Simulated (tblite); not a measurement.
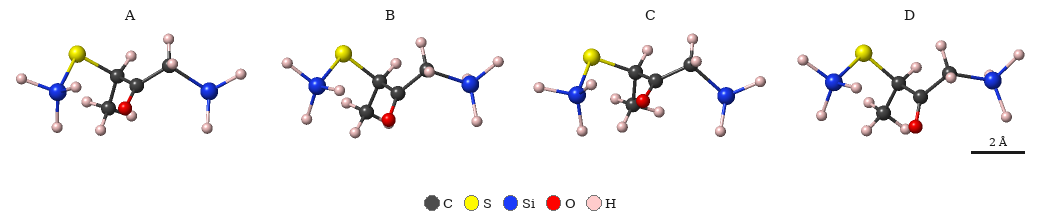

4 geometries from one relaxation of C4H12OSSi2, in shuffled order. A ball-and-stick model, seen from a free direction.

All numbers below come from GFN2-xTB geometry optimisation, gas phase (tblite 0.8.0). 

**Order the frames from highest to lowest energy.**

D, B, A, C. They are steps 0, 76, 101, 158, at +31.7 kJ/mol, +4.41 kJ/mol, +2.02 kJ/mol relative to the last. The energy falls by 31.7 kJ/mol in 158 geometry steps. The O atom moves most after the best rigid fit: 1.20 Å. By element the largest moves are O 1.20 Å, H 1.14 Å, C 0.66 Å, Si 0.65 Å, S 0.48 Å. Near-neighbour distances that change, for instance: O–Si 3.539 → 2.506 Å, C–Si 1.838 → 1.923 Å, C–C 1.508 → 1.476 Å, H–Si 1.484 → 1.459 Å. Among the angles between lasting bonds that change: S–Si–H 107.4° → 97.1°, H–Si–H 112.8° → 119.6°, H–C–H 104.8° → 109.6°. Groups turn about C–C by about 45°.

Time and hardware: the GFN2-xTB geometry optimisation behind this (20 atoms in its input) took 1.3 s of wall time on one thread of Intel Xeon 6975P-C, with a peak memory of 0.18 GiB. The host was shared with other jobs.
